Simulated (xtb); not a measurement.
# C3H11GeN (SMILES C[CH]([GeH3])CN) at GFN2-xTB

What is the energy change on altering one bond length of C3H11GeN at GFN2-xTB? 

Program for the calculation: xtb 6.7.1.

11 further runs of the same task are left out: 11 set aside as unsound or not needed.

**1. Starting point**

The species is C3H11GeN (16 atoms), meant as a singlet with charge 0. SMILES: `C[CH]([GeH3])CN`. Geometry: a GFN2-xTB relaxation, a rough one for these elements and not checked as a minimum. This is one conformer, not always the lowest.

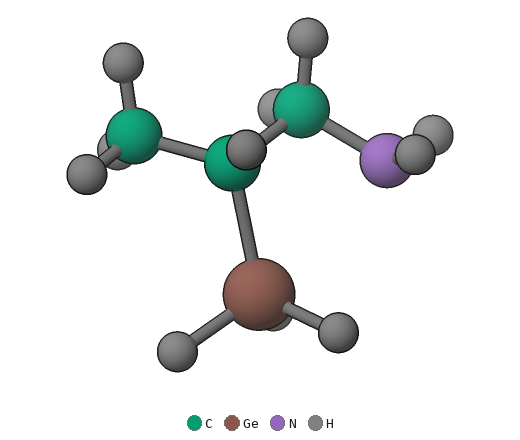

The structure, seen from a chosen angle (carbon teal, germanium brown, nitrogen purple, hydrogen grey).

**2. Energy and gradient at GFN2-xTB**

.CHRG

```
0
```

.UHF

```
0
```

struc.xyz

```xyz
16
start
C     -0.42489000    -1.54794000    -1.01532000
C     -0.10245000    -0.60348000     0.13130000
Ge     1.69798000     0.23935000    -0.01921000
C     -1.07507000     0.56429000     0.21095000
N     -0.43694000     1.58912000     1.02414000
H     -0.36065000    -1.02529000    -1.96843000
H      0.28075000    -2.37672000    -1.03271000
H     -1.43175000    -1.95409000    -0.91508000
H     -0.14854000    -1.16360000     1.07080000
H      2.26991000     0.70551000     1.27855000
H      2.67719000    -0.77628000    -0.55548000
H      1.69924000     1.36966000    -0.99179000
H     -1.21441000     0.97768000    -0.79159000
H     -2.06051000     0.25193000     0.59101000
H     -0.95316000     2.46185000     0.98897000
H     -0.41669000     1.28801000     1.99389000
```

Launch:

```sh
xtb struc.xyz --gfn 2 --grad --parallel 1 | tee struc.out
```

The program printed:

```text
* xtb version 6.7.1
[...]
          :  # basis functions                  37          :
[...]
          :  # electrons                        32          :
[...]
          :  Hamiltonian                  GFN2-xTB          :
[...]
          :  net charge                          0          :
          :  unpaired electrons                  0          :
[...]
   *** convergence criteria satisfied after 11 iterations ***
[...]
         ::                     SUMMARY                     ::
         :::::::::::::::::::::::::::::::::::::::::::::::::::::
         :: total energy             -16.855507802690 Eh    ::
         :: gradient norm              0.000696881411 Eh/a0 ::
         :: HOMO-LUMO gap              7.641533016066 eV    ::
         ::.................................................::
         :: SCC energy               -17.055449390655 Eh    ::
         :: -> isotropic ES            0.008423581881 Eh    ::
         :: -> anisotropic ES          0.005430865075 Eh    ::
         :: -> anisotropic XC          0.011643086840 Eh    ::
         :: -> dispersion             -0.009935448420 Eh    ::
         :: repulsion energy           0.199941587965 Eh    ::
         :: add. restraining           0.000000000000 Eh    ::
         :: total charge               0.000000000000 e     ::
         :::::::::::::::::::::::::::::::::::::::::::::::::::::
[...]
        16        2.0000           -0.3839987             -10.4491 (HOMO)
        17                         -0.1031775              -2.8076 (LUMO)
[...]
     #   Z          covCN         q      C6AA      α(0)
     1   6 C        3.766    -0.097    22.399     6.745
     2   6 C        3.764    -0.060    21.689     6.638
     3  32 Ge       3.831     0.094   169.788    23.385
     4   6 C        3.792     0.022    20.219     6.404
     5   7 N        2.693    -0.303    27.799     7.831
     6   1 H        0.925     0.032     2.562     2.503
     7   1 H        0.925     0.037     2.492     2.469
     8   1 H        0.924     0.024     2.670     2.555
     9   1 H        0.924     0.013     2.839     2.635
    10   1 H        0.939    -0.018     3.392     2.879
    11   1 H        0.936    -0.040     3.853     3.069
    12   1 H        0.940    -0.017     3.373     2.871
    13   1 H        0.924     0.028     2.615     2.529
    14   1 H        0.923    -0.003     3.119     2.762
[...]
molecular dipole:
                 x           y           z       tot (Debye)
 q only:       -0.236       0.227       0.190
   full:       -1.059       0.090       0.395       2.881
molecular quadrupole (traceless):
[...]
          | TOTAL ENERGY              -16.855507802690 Eh   |
          | GRADIENT NORM               0.000696881411 Eh/α |
          | HOMO-LUMO GAP               7.641533016066 eV   |
           -------------------------------------------------
[...]
```

Standard error:

```text
normal termination of xtb
```

Wall time 0.048 s (1 thread of Intel Xeon Platinum 8488C (Sapphire Rapids), shared host).

**3. The distorted shape at the same level**

struc.tmol

```
$coord
     -0.592277961980     -3.550128314850     -0.403078582383  c
      0.017045329644     -1.765357579186      1.763719186636  c
      3.419364936204     -0.172639709567      1.479296507618  ge
     -1.820940093689      0.441407897368      1.914235872462  c
     -0.615049161782      2.378055921669      3.450942259747  n
     -0.470881955734     -2.562462955814     -2.204195449025  h
      0.741188380601     -5.116295532417     -0.435940919690  h
     -2.494967607821     -4.317640580367     -0.213652435650  h
     -0.070052147440     -2.823830976111      3.539116880722  h
      4.500155998661      0.708275020688      3.931707483113  h
      5.269803654699     -2.091902253521      0.465893078765  h
      3.421745991121      1.963336626358     -0.358613326670  h
     -2.294902303007      1.847547437524     -1.495888302993  h
     -3.683151805941     -0.148866954920      2.632445183387  h
     -1.590563581836      4.027276602413      3.384480591944  h
     -0.576782207758      1.809040488283      5.283504169102  h
$end
```

Launch:

```sh
xtb struc.tmol --grad --json --parallel 1 > xtb.out
```

The program printed, cut to the lines that bear on the results:

```text
* xtb version 6.7.1
[...]
          :  # basis functions                  37          :
[...]
          :  # electrons                        32          :
[...]
          :  Hamiltonian                  GFN2-xTB          :
[...]
          :  net charge                          0          :
          :  unpaired electrons                  0          :
[...]
   *** convergence criteria satisfied after 12 iterations ***
[...]
         ::                     SUMMARY                     ::
         :::::::::::::::::::::::::::::::::::::::::::::::::::::
         :: total energy             -16.747231522996 Eh    ::
         :: gradient norm              0.074080207799 Eh/a0 ::
         :: HOMO-LUMO gap              2.868904936933 eV    ::
         ::.................................................::
         :: SCC energy               -16.930682578310 Eh    ::
         :: -> isotropic ES            0.009330530527 Eh    ::
         :: -> anisotropic ES          0.006568937450 Eh    ::
         :: -> anisotropic XC          0.012624085896 Eh    ::
         :: -> dispersion             -0.010983503696 Eh    ::
         :: repulsion energy           0.183451055315 Eh    ::
         :: add. restraining           0.000000000000 Eh    ::
         :: total charge               0.000000000000 e     ::
         :::::::::::::::::::::::::::::::::::::::::::::::::::::
[...]
        16        2.0000           -0.3849223             -10.4743 (HOMO)
        17                         -0.2794920              -7.6054 (LUMO)
[...]
molecular dipole:
                 x           y           z       tot (Debye)
 q only:       -0.088       0.008       0.693
   full:       -0.884      -0.136       0.926       3.272
molecular quadrupole (traceless):
[...]
          | TOTAL ENERGY              -16.747231522996 Eh   |
          | GRADIENT NORM               0.074080207799 Eh/α |
          | HOMO-LUMO GAP               2.868904936933 eV   |
           -------------------------------------------------
[...]
```

Standard error:

```text
normal termination of xtb
```

Run time: 0.048 s. Hardware: 1 thread of Intel Xeon Platinum 8488C (Sapphire Rapids), shared host.

**4. What came out**

At GFN2-xTB:

| quantity | value |
| --- | --- |
| first shape: total energy | -16.85551 Eh |
| first shape: dipole moment | 2.88 D |
| first shape: HOMO energy | -10.45 eV |
| first shape: LUMO energy | -2.81 eV |
| first shape: HOMO–LUMO gap | 7.64 eV |
| first shape: dispersion energy | -26.09 kJ/mol |
| first shape: largest force on an atom | 0.016 eV/Å |
| first shape: mean polarisability (D4 model) | 79.0 bohr³ |
| distorted shape: total energy | -16.74723 Eh |
| distorted shape: dipole moment | 3.27 D |
| distorted shape: HOMO energy | -10.47 eV |
| distorted shape: LUMO energy | -7.61 eV |
| distorted shape: HOMO–LUMO gap | 2.87 eV |
| distorted shape: dispersion energy | -28.84 kJ/mol |
| distorted shape: largest force on an atom | 3.264 eV/Å |
| distorted shape: mean polarisability (D4 model) | 85.1 bohr³ |
| energy change with the C4–H13 bond stretched from 1.093 to 1.968 Å | 2.946 eV |

In words: With the C4–H13 bond stretched from 1.093 to 1.968 Å the energy rises by 2.95 eV (284 kJ/mol). Mulliken charges (first shape) run from -0.30 on N5 to +0.15 on H16. Mulliken charges (distorted shape) run from -0.29 on N5 to +0.16 on H16.
